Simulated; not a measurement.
**What other settings do to the phonons of AlAg2B (built on the sites of a database entry of AlAg)**

Wanted: the effect of changed and faulty phonon settings on AlAg2B (built on the sites of a database entry of AlAg).

Method: DFT RPBE, scalar-relativistic, plane waves, PAW.

The structure was built from a prototype and need not be the compound's stable phase.

**1. The starting structure**

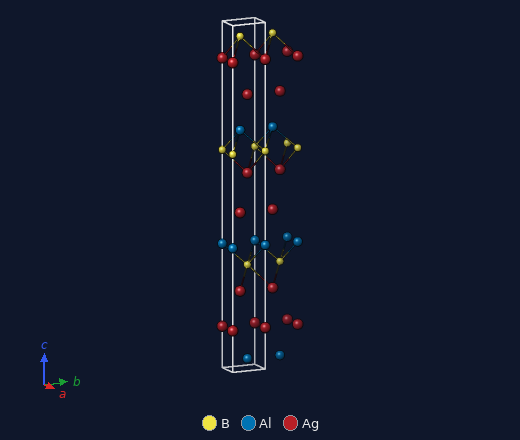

Start, viewed slightly off an axis; boron yellow, aluminium blue, silver red. 1×2×1 cells are drawn. This picture shows the conventional cell, with its axes. Bonds to atoms that aren't drawn are left out. Some periodic images of atoms are drawn too.

As a file:

```cif
data_structure
_symmetry_space_group_name_H-M 'P 1'
_symmetry_Int_Tables_number 1
_cell_length_a 7.9864
_cell_length_b 7.9864
_cell_length_c 7.9864
_cell_angle_alpha 21.684
_cell_angle_beta 21.684
_cell_angle_gamma 21.684
_cell_volume 60.95
loop_
_atom_site_label
_atom_site_type_symbol
_atom_site_fract_x
_atom_site_fract_y
_atom_site_fract_z
_atom_site_occupancy
B1 B 0.37136 0.37136 0.37136 1
Al2 Al 0.64208 0.64208 0.64208 1
Ag3 Ag 0.88011 0.88011 0.88011 1
Ag4 Ag 0.10645 0.10645 0.10645 1
```

**2. Zone-centre response**

The cell comes from relaxations at this level that are not shown. The zone centre is the only wavevector solved here; it holds the modes that light can see, as far as symmetry allows. No field response is asked, since the mesh shows no gap.

input.yaml reads:

```yaml
crystal:
  lattice:
    - [1.5022712914, 0.8673382356, 7.7957203538]
    - [-1.5022712914, 0.8673382356, 7.7957203538]
    - [0.0, -1.7346719679, 7.7957208549]
  atoms:
    - { symbol: B, position: [0.3713642508, 0.3713642508, 0.3713642508] }
    - { symbol: Al, position: [0.642082516, 0.642082516, 0.642082516] }
    - { symbol: Ag, position: [0.8801074888, 0.8801074888, 0.8801074888] }
    - { symbol: Ag, position: [0.1064457446, 0.1064457446, 0.1064457446] }
kpoints:
  mp_grid: { grid: [18, 18, 18] }
hamiltonian:
  xc: rpbe
scf:
  occupations: { method: methfessel_paxton, width: 0.2 }
output:
  eigenvalues: true
phonons:
  method: dfpt
```

Run with:

```bash
$ dft run input.yaml --threads 8 --pin off --max-ram 14336MiB --backend cpu --events-out ev --progress --plain --runs-dir out
```

Numbers of over 12 decimals in the logs are rounded to 6 here.

The log of the run:

```text
Engine: dft, aarch64-unknown-linux-gnu
Pseudopotentials: kind: paw
Pseudopotential: B, paw, valence charge 3, recommended cutoff 420 eV (normal), B.paw
Pseudopotential: Al, paw, valence charge 3, recommended cutoff 420 eV (normal), Al.paw
Pseudopotential: Ag, paw, valence charge 19, recommended cutoff 420 eV (normal), Ag.paw
Functional definition: RPBE
  parameter kappa = 0.804
  parameter beta = 0.066725
  exchange = rpbe_x(kappa = kappa, mu = beta*pi^2/3)
  correlation = pbe_c(beta = beta)
Crystal: 4 atoms, lattice volume = 60.946 Å³
Basis set: ecut = 420 eV, 1143 PW (Γ), exchange–correlation on 108×108×108 points (8 copies of the dense FFT grid, shifted against one another)
Bands: 27, of which v1, the nominal top of the filled ones, is band 22 counted from 1 (21 counted from 0)
Symmetry: 6 space group operations
k-points: 1550 of 5832 (irreducible under 2 space group operations, time reversal used)
Non-local potential: B, projectors of the file, l = 0: 2, l = 1: 2, l = 2: 1
Non-local potential: Al, projectors of the file, l = 0: 2, l = 1: 2, l = 2: 1
Non-local potential: Ag, projectors of the file, l = 0: 3, l = 1: 2, l = 2: 2, l = 3: 1
PAW form: soft (Blöchl's): semilocal exchange-correlation on the pseudo side does not see the compensation charge
PAW frozen core: B, regenerated for the run's functional, and the local potential with it (the file was generated under x = pbe(κ = 0.804, μ = 0.219515), c = pbe(β = 0.066725))
PAW frozen core: Al, regenerated for the run's functional, and the local potential with it (the file was generated under x = pbe(κ = 0.804, μ = 0.219515), c = pbe(β = 0.066725))
PAW frozen core: Ag, regenerated for the run's functional, and the local potential with it (the file was generated under x = pbe(κ = 0.804, μ = 0.219515), c = pbe(β = 0.066725))
PAW one-centre angular grid: B, 110 points (default); XC on 64 Gauss nodes
PAW one-centre angular grid: Al, 110 points (default); XC on 64 Gauss nodes
PAW one-centre angular grid: Ag, 590 points (default); XC on 64 Gauss nodes
Initial density: superposition of atomic densities (neutral atoms: chi_scale 0, normalization atom), corrected by the library's trained network
Initial wavefunctions: pseudopotential atomic-orbital guess
Functional: x = rpbe, c = pbe(β = 0.066725)
SCF iter   1: F=—  HF=-15892.787666 eV  |F-HF|=—  |Δ(HF+E_count)|=         —  Δρ=4.19e-3  dr2=2.84e-2  ethr=1.77e-3  ⟨swp⟩=4.8  Hψ=153419  notcnv=0
preconditioner: auto → Kerker (q_TF=auto, 2.584 Å⁻¹)  [metal: Δε(μ)=0.015 eV  Ē_g=8.527 eV  σ=0.200 eV  W_gap=0.06  n_scr=18 (ndim 8)  ℏωp=25.2 eV  f_vac=0.000  D(μ)=1.10/eV (n_scr^D=4)]
SCF iter   2: F=—  HF=-15892.786006 eV  |F-HF|=—  |Δ(HF+E_count)|=   1.66e-3  S|Δr|=    0.00e0  Δρ=2.06e-3  dr2=7.66e-3  ethr=6.46e-5  ⟨swp⟩=1.0  Hψ=54250  notcnv=0
SCF iter   3: F=—  HF=-15892.785375 eV  |F-HF|=—  |Δ(HF+E_count)|=   6.31e-4  S|Δr|=    0.00e0  Δρ=7.12e-4  dr2=1.01e-3  ethr=1.74e-5  ⟨swp⟩=1.1  Hψ=41502  notcnv=0
SCF iter   4: F=—  HF=-15892.785301 eV  |F-HF|=—  |Δ(HF+E_count)|=   7.40e-5  S|Δr|=    0.00e0  Δρ=2.77e-4  dr2=7.25e-5  ethr=2.30e-6  ⟨swp⟩=2.3  Hψ=57357  notcnv=0
SCF iter   5: F=—  HF=-15892.785295 eV  |F-HF|=—  |Δ(HF+E_count)|=   6.14e-6  S|Δr|=    0.00e0  Δρ=9.31e-5  dr2=1.24e-5  ethr=1.65e-7  ⟨swp⟩=2.3  Hψ=65970  notcnv=0
SCF iter   6: F=—  HF=-15892.785289 eV  |F-HF|=—  |Δ(HF+E_count)|=   5.53e-6  S|Δr|=    0.00e0  Δρ=4.70e-5  dr2=2.71e-6  ethr=2.82e-8  ⟨swp⟩=2.3  Hψ=64179  notcnv=0
SCF iter   7: F=—  HF=-15892.785280 eV  |F-HF|=—  |Δ(HF+E_count)|=   9.38e-6  S|Δr|=    0.00e0  Δρ=1.32e-5  dr2=1.23e-7  ethr=6.17e-9  ⟨swp⟩=2.5  Hψ=66138  notcnv=0
SCF iter   8: F=—  HF=-15892.785280 eV  |F-HF|=—  |Δ(HF+E_count)|=   4.46e-9  S|Δr|=    0.00e0  Δρ=3.94e-6  dr2=1.51e-8  ethr=2.79e-10  ⟨swp⟩=2.3  Hψ=64670  notcnv=0
SCF iter   9: F=—  HF=-15892.785280 eV  |F-HF|=—  |Δ(HF+E_count)|=  2.29e-10  S|Δr|=    0.00e0  Δρ=9.47e-7  dr2=8.80e-10  ethr=3.42e-11  ⟨swp⟩=2.4  Hψ=59180  notcnv=0
SCF iter  10: F=—  HF=-15892.785280 eV  |F-HF|=—  |Δ(HF+E_count)|=  4.18e-11  S|Δr|=    0.00e0  Δρ=3.22e-7  dr2=1.42e-10  ethr=2.00e-12  ⟨swp⟩=2.3  Hψ=61530  notcnv=0
SCF iter  11: F=—  HF=-15892.785280 eV  |F-HF|=—  |Δ(HF+E_count)|=  1.27e-11  S|Δr|=    0.00e0  Δρ=1.57e-7  dr2=1.74e-11  ethr=1.00e-12  ⟨swp⟩=1.0  Hψ=41342  notcnv=0
SCF iter  12: F=-15892.785280 eV  HF=-15892.785280 eV  |F-HF|=0.00e0  |Δ(HF+E_count)|=    0.00e0  S|Δr|=    0.00e0  Δρ=5.44e-8  dr2=3.24e-12  ethr=1.00e-12  ⟨swp⟩=6.4  Hψ=172298  notcnv=0
SCF 1 converged in 12 iterations: F = -15892.785280 eV  dr2 = 3.24e-12
  greatest PAW one-centre occupation: 1.000 electrons in one spin orbital (limit 2), on the Ag atom at site 3 (counted from 0), in its partial waves of l = 0
DFPT response loops at Γ: preconditioner auto → Kerker (q_TF=auto, 2.584 Å⁻¹) (partly filled bands, converged f_vac=0.000); β = 1.00, the filter's whole step (`scf.mixing.beta` (0.50) is not read by the response loops under this deck's `scf.mixing.preconditioner`; to damp them name `kerker` or `kerker_dos`, under which they read `scf.mixing.beta`, and type it under 1.00, their step now; both keys bind the ground state too); Broyden in place of MSR1
SCF converged after 12 iterations
Stability not checked: this state was not tested for a lower state beside it, because cold or Methfessel-Paxton smearing, or corrected tetrahedra, fill the levels in a way that the test cannot read (fill_not_monotonic; see scf.lower_state_search)
Free energy (F): -15892.785280 eV
Harris-Foulkes:  -15892.785280 eV  (|F-HF|=0.00e0)
Internal energy: -15892.787929 eV  (E = F + TS)
E sigma→0 (E₀):  -15892.785942 eV
Entropy (-TS):   0.002649 eV (0.662 meV/atom)
Fermi energy:    13.042529 eV
--- Per-component energies (eV) ---
  E_band       = -597.454496
  E_kinetic    = 1117.164744
  E_local      = -7081.902818  (includes V_loc(G=0)·N_el)
  E_nonlocal   = 178.978051
  E_hartree    = 3273.562433
  E_xc         = -440.335932
  E_vxc        = -534.209951  (∫ρ·V_xc dr)
  E_paw        = -8367.456387  (= ΣΔE_a)
  E_vpaw       = -824.610024  (= ΣTr[D̂ρ^β])
  E_aug_tail   = 0.000641  (compensation charges beyond the density's cutoff)
  E_ewald      = -4572.549556
  E_core_change = -0.249105  (= ΣΔE_core)
  E_smearing   = 0.002649  (= −TS)
  E_closure    = 0.000000  (closes the sum)
  Σ components = -15892.785280   (vs F -15892.785280, Δ=0.00e0)
--- Band table (eV; the first three rows and the last of 1550) ---
  k-point 0: bands = [... 18 lower, 8.7206, 9.0594, 9.0594, 12.5081, 16.2956, 16.9580, 16.9580, 22.7428, ... 1 higher]
  k-point 1: bands = [... 18 lower, 8.7098, 9.0385, 9.0587, 12.6296, 16.3357, 16.6940, 16.8714, 22.5601, ... 1 higher]
  k-point 2: bands = [... 18 lower, 8.6885, 9.0286, 9.0556, 12.9487, 15.9915, 16.4650, 16.6385, 21.7088, ... 1 higher]
  k-point 1549: bands = [... 18 lower, 9.0649, 9.0649, 9.6302, 10.1516, 16.9535, 16.9535, 18.8215, 20.7090, ... 1 higher]
--- Phonons (Γ-DFPT): 8 representative perturbations + reference, on 1550 of 5832 k-points (Σ response iterations 28) ---
  k mesh reduced under 2 symmetry operations, with k and −k counted as one. Each operation leaves every solved perturbation unchanged. A smaller set is not used because it would not reduce the number of displacements times k-points to solve
  ASR residual: 1.106e-4 → 0.000e0 eV/Å²; symmetrization residual: 4.389e-4 eV/Å²
  ASR residual per site (eV/Å²): 1.07e-5 1.11e-4 2.61e-5 9.61e-6
  Γ frequencies (cm⁻¹): 0.00 0.00 0.00 61.82 61.82 113.40 113.40 123.11 225.65 340.06 340.06 481.43
  non-analytic LO–TO correction: not included (Born effective charges unavailable; polar crystals: no LO–TO splitting at Γ)
```

Elapsed: 14 min, on 8 threads of Arm Neoverse V2, shared host; peak memory 6.5 GiB; 1.8 h of CPU time.

Numbers from this step:

```yaml
volume_per_atom: 15.24 Å³
gap_on_the_k_mesh: 0 eV
sum_rule_residual_before_enforcement: 1.11e-4 eV/Å²
point_group: 3m
highest_optical_mode_at_the_zone_centre_no_lo_to_term: 481.4 cm⁻¹
lowest_optical_zone_centre_mode: 61.82 cm⁻¹
```

Patterns of degenerate modes are one choice out of their space. The modes at Γ (shares of kinetic energy by element, %):

| mode | frequency (cm⁻¹) | symmetry | B % | Al % | Ag % |
| --- | --- | --- | --- | --- | --- |
| 1 | 0.0 | acoustic | 4 | 11 | 85 |
| 2 | 0.0 | acoustic | 4 | 11 | 85 |
| 3 | 0.0 | acoustic | 4 | 11 | 85 |
| 4 | 61.8 | E | 2 | 1 | 98 |
| 5 | 61.8 | E | 2 | 1 | 98 |
| 6 | 113.4 | E | 9 | 75 | 16 |
| 7 | 113.4 | E | 9 | 75 | 16 |
| 8 | 123.1 | A1 | 0 | 0 | 100 |
| 9 | 225.7 | A1 | 12 | 74 | 14 |
| 10 | 340.1 | E | 85 | 14 | 1 |
| 11 | 340.1 | E | 85 | 14 | 1 |
| 12 | 481.4 | A1 | 83 | 16 | 1 |

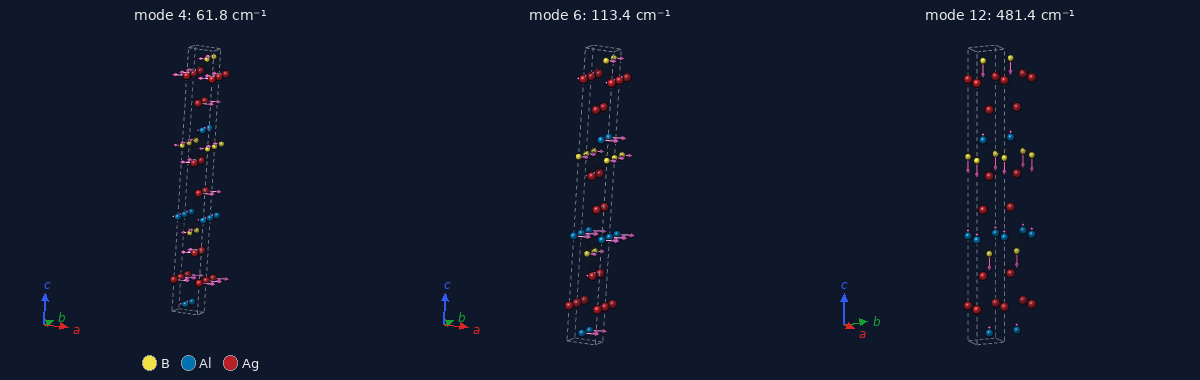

Displacement patterns of modes 4, 6 and 12 at Γ; arrows are exaggerated. Bonds to atoms that aren't drawn are left out. 1×2×1 conventional cells are drawn. Some periodic images of atoms are drawn too.

Before it was imposed, the acoustic sum rule was missed by 1.1e-4 eV/Å². Small misses are needed for a sound result but don't prove that mesh and cutoff are converged. The lowest optical mode is real, 61.8 cm⁻¹.

**3. Test: a smaller cell**

The change under test: a smaller cell. A smaller cell should stiffen most modes. Against the base run the input also has a 2×2×2 q mesh and a cap on SCF iterations.

input.yaml reads:

```yaml
crystal:
  lattice:
    - [1.4271577268, 0.8239713238, 7.4059343362]
    - [-1.4271577268, 0.8239713238, 7.4059343362]
    - [0.0, -1.6479383695, 7.4059348121]
  atoms:
    - { symbol: B, position: [0.3713642508, 0.3713642508, 0.3713642508] }
    - { symbol: Al, position: [0.642082516, 0.642082516, 0.642082516] }
    - { symbol: Ag, position: [0.8801074888, 0.8801074888, 0.8801074888] }
    - { symbol: Ag, position: [0.1064457446, 0.1064457446, 0.1064457446] }
kpoints:
  mp_grid: { grid: [18, 18, 18] }
hamiltonian:
  xc: rpbe
scf:
  occupations: { method: methfessel_paxton, width: 0.2 }
  max_iter: 70
output:
  eigenvalues: true
phonons:
  method: dfpt
  qmesh: [2, 2, 2]
  temperatures: { t_max: 1000, t_step: 50 }
  qpath:
    path:
      - [[0.0, 0.0, 0.0], [-0.5, -0.5, -0.5], [-0.5, -0.1749189, -0.8250811]]
      - [[-0.1749189, 0.1749189, -0.5], [0.0, 0.0, -0.5], [0.0, 0.0, 0.0], [0.0, 0.33745945, -0.33745945]]
      - [[-0.33745945, 0.0, -0.66254055], [-0.5, 0.0, -0.5], [0.0, 0.0, 0.0]]
    npoints: 10
```

The log of the run:

```text
Warning: phonons: the dynamical matrix that this run interpolates holds no multipole term above the dipole-dipole one, and a site of this crystal is no centre of inversion, so its interpolated transverse optical and acoustic branches and sound speeds can stay off near Gamma, and the density of states and the thermodynamics with them. What a run solves at a wave vector of phonons.qpoints, Gamma apart, where the deck admits one, is free of this, and under fd what a larger phonons.supercell samples
Engine: dft, aarch64-unknown-linux-gnu
Pseudopotentials: kind: paw
Pseudopotential: B, paw, valence charge 3, recommended cutoff 420 eV (normal), B.paw
Pseudopotential: Al, paw, valence charge 3, recommended cutoff 420 eV (normal), Al.paw
Pseudopotential: Ag, paw, valence charge 19, recommended cutoff 420 eV (normal), Ag.paw
Functional definition: RPBE
  parameter kappa = 0.804
  parameter beta = 0.066725
  exchange = rpbe_x(kappa = kappa, mu = beta*pi^2/3)
  correlation = pbe_c(beta = beta)
Crystal: 4 atoms, lattice volume = 52.253 Å³
Basis set: ecut = 420 eV, 1027 PW (Γ), exchange–correlation on 108×108×108 points (8 copies of the dense FFT grid, shifted against one another)
Bands: 27, of which v1, the nominal top of the filled ones, is band 22 counted from 1 (21 counted from 0)
Symmetry: 6 space group operations
k-points: 580 of 5832 (time reversal used)
Non-local potential: B, projectors of the file, l = 0: 2, l = 1: 2, l = 2: 1
Non-local potential: Al, projectors of the file, l = 0: 2, l = 1: 2, l = 2: 1
Non-local potential: Ag, projectors of the file, l = 0: 3, l = 1: 2, l = 2: 2, l = 3: 1
PAW form: soft (Blöchl's): semilocal exchange-correlation on the pseudo side does not see the compensation charge
PAW frozen core: B, regenerated for the run's functional, and the local potential with it (the file was generated under x = pbe(κ = 0.804, μ = 0.219515), c = pbe(β = 0.066725))
PAW frozen core: Al, regenerated for the run's functional, and the local potential with it (the file was generated under x = pbe(κ = 0.804, μ = 0.219515), c = pbe(β = 0.066725))
PAW frozen core: Ag, regenerated for the run's functional, and the local potential with it (the file was generated under x = pbe(κ = 0.804, μ = 0.219515), c = pbe(β = 0.066725))
PAW one-centre angular grid: B, 110 points (default); XC on 64 Gauss nodes
PAW one-centre angular grid: Al, 110 points (default); XC on 64 Gauss nodes
PAW one-centre angular grid: Ag, 590 points (default); XC on 64 Gauss nodes
Initial density: superposition of atomic densities (neutral atoms: chi_scale 0, normalization atom), corrected by the library's trained network
Initial wavefunctions: pseudopotential atomic-orbital guess
Functional: x = rpbe, c = pbe(β = 0.066725)
SCF iter   1: F=—  HF=-15892.299616 eV  |F-HF|=—  |Δ(HF+E_count)|=         —  Δρ=5.64e-3  dr2=4.66e-2  ethr=1.77e-3  ⟨swp⟩=4.9  Hψ=58203  notcnv=0
preconditioner: auto → Kerker (q_TF=auto, 2.651 Å⁻¹)  [metal: Δε(μ)=0.008 eV  Ē_g=9.576 eV  σ=0.200 eV  W_gap=0.03  n_scr=18 (ndim 8)  ℏωp=27.2 eV  f_vac=0.000  D(μ)=0.97/eV (n_scr^D=4)]
SCF iter   2: F=—  HF=-15892.296083 eV  |F-HF|=—  |Δ(HF+E_count)|=   3.53e-3  S|Δr|=    0.00e0  Δρ=2.83e-3  dr2=1.39e-2  ethr=1.06e-4  ⟨swp⟩=1.0  Hψ=20300  notcnv=0
SCF iter   3: F=—  HF=-15892.294637 eV  |F-HF|=—  |Δ(HF+E_count)|=   1.45e-3  S|Δr|=    0.00e0  Δρ=9.62e-4  dr2=1.92e-3  ethr=3.15e-5  ⟨swp⟩=1.0  Hψ=15428  notcnv=0
SCF iter   4: F=—  HF=-15892.294431 eV  |F-HF|=—  |Δ(HF+E_count)|=   2.06e-4  S|Δr|=    0.00e0  Δρ=3.83e-4  dr2=1.21e-4  ethr=4.35e-6  ⟨swp⟩=1.7  Hψ=16897  notcnv=0
SCF iter   5: F=—  HF=-15892.294412 eV  |F-HF|=—  |Δ(HF+E_count)|=   1.90e-5  S|Δr|=    0.00e0  Δρ=1.19e-4  dr2=1.49e-5  ethr=2.75e-7  ⟨swp⟩=3.0  Hψ=27119  notcnv=0
SCF iter   6: F=—  HF=-15892.294410 eV  |F-HF|=—  |Δ(HF+E_count)|=   1.65e-6  S|Δr|=    0.00e0  Δρ=5.94e-5  dr2=3.39e-6  ethr=3.38e-8  ⟨swp⟩=2.4  Hψ=25268  notcnv=0
SCF iter   7: F=—  HF=-15892.294384 eV  |F-HF|=—  |Δ(HF+E_count)|=   2.56e-5  S|Δr|=    0.00e0  Δρ=1.32e-5  dr2=1.07e-7  ethr=7.70e-9  ⟨swp⟩=2.6  Hψ=24951  notcnv=0
SCF iter   8: F=—  HF=-15892.294384 eV  |F-HF|=—  |Δ(HF+E_count)|=  4.00e-10  S|Δr|=    0.00e0  Δρ=3.42e-6  dr2=1.19e-8  ethr=2.44e-10  ⟨swp⟩=2.2  Hψ=23749  notcnv=0
SCF iter   9: F=—  HF=-15892.294384 eV  |F-HF|=—  |Δ(HF+E_count)|=   1.65e-9  S|Δr|=    0.00e0  Δρ=9.89e-7  dr2=1.02e-9  ethr=2.70e-11  ⟨swp⟩=2.6  Hψ=23622  notcnv=0
SCF iter  10: F=—  HF=-15892.294384 eV  |F-HF|=—  |Δ(HF+E_count)|=  1.40e-10  S|Δr|=    0.00e0  Δρ=2.42e-7  dr2=1.34e-10  ethr=2.33e-12  ⟨swp⟩=1.4  Hψ=15788  notcnv=0
SCF iter  11: F=—  HF=-15892.294384 eV  |F-HF|=—  |Δ(HF+E_count)|=  1.46e-11  S|Δr|=    0.00e0  Δρ=1.02e-7  dr2=1.02e-11  ethr=1.00e-12  ⟨swp⟩=1.0  Hψ=15407  notcnv=0
SCF iter  12: F=-15892.294384 eV  HF=-15892.294384 eV  |F-HF|=7.28e-12  |Δ(HF+E_count)|=  5.46e-12  S|Δr|=    0.00e0  Δρ=4.62e-8  dr2=1.42e-12  ethr=1.00e-12  ⟨swp⟩=6.7  Hψ=60217  notcnv=0
SCF 1 converged in 12 iterations: F = -15892.294384 eV  dr2 = 1.42e-12
[...]
eigensolver tolerance schedule: the retry pair's looser diagonalisation over-reported the residual by 436022.95 of it (diagonalisation noise at an unbounded share of the residual, at the tolerance the schedule requests for it); recorded, not acted on — ethr = c·dr2/N_el stays at c = 1.0e-1
[...]
SCF 2 converged in 3 iterations: F = -15892.294384 eV  dr2 = 1.73e-12
phonons: the bands overlap, so this run is a metal and interpolates without the dipole-dipole term. If the crystal is really an insulator or semiconductor, its LO-TO splitting is missing
NSCF: frozen V_eff on 580 k-points
NSCF: frozen V_eff on 1550 k-points
DFPT response loops at q = (0, 0, 0) (fractional): preconditioner auto → Kerker (q_TF=auto, 2.651 Å⁻¹) (partly filled bands, converged f_vac=0.000); β = 1.00, the filter's whole step (`scf.mixing.beta` (0.50) is not read by the response loops under this deck's `scf.mixing.preconditioner`; to damp them name `kerker` or `kerker_dos`, under which they read `scf.mixing.beta`, and type it under 1.00, their step now; both keys bind the ground state too); Broyden in place of MSR1
NSCF: frozen V_eff on 3100 k-points
DFPT response loops at q = (0, 0, -0.5) (fractional): mixed as the last ones told, above
```

The job ended after 14 min (8 threads; peak memory 5.4 GiB).

The run was cut off at the time limit after its SCF cycle had converged; no result of it is taken.

The program's message: “Warning: render”

The fault put into the input: a cell 5 % too short on each side.

[end of part 1 of 2]

[Logs are printed without paths, hosts, clocks, repeated set-up lines and the standing remarks that a program may print on its own settings, such as how far it seeks lower states.]

[Hosts, paths, dates, database ids (printed as entryN), source tags and the programs' standing remarks are cut or masked in the printed files.]
